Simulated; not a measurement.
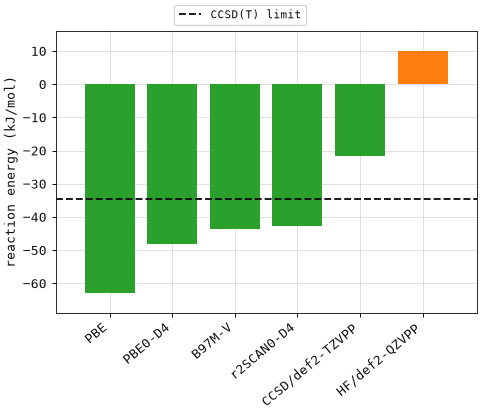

Electronic reaction energy of CH₆ClNSi (C[SiH](N)Cl) + Cl ([Cl]) [doublet] → CH₅ClNSi (C[Si](N)Cl) [doublet] + HCl (Cl) (SMILES in brackets) at several levels (functionals in def2-TZVPP unless a basis is named), isolated molecules at PBE0-D4 triple-zeta geometries, minima by their frequencies, no zero-point or thermal terms. The line is frozen-core CCSD(T) at the basis limit (MP2 extrapolated from triple and quadruple zeta, plus CCSD(T) less MP2 in a smaller set). No dispersion term is added to PBE. The distance of CCSD/def2-TZVPP to the limit includes basis error. The limit lies 6.6 kJ/mol from CCSD(T)/def2-TZVPP, so the line itself is uncertain by a part of that.

What do zero-point energy and temperature add?

Answer. Zero-point change −7.1 kJ/mol; at 298.15 K and 1 bar the CCSD(T) limit plus thermal terms gives an enthalpy of reaction of −38.9 and a free energy of −47.0 kJ/mol (harmonic PBE0-D4 modes, ideal gas).

What range do the values span, the line included?

Answer. From −63.0 kJ/mol (PBE) to 10.2 kJ/mol (HF/def2-QZVPP).
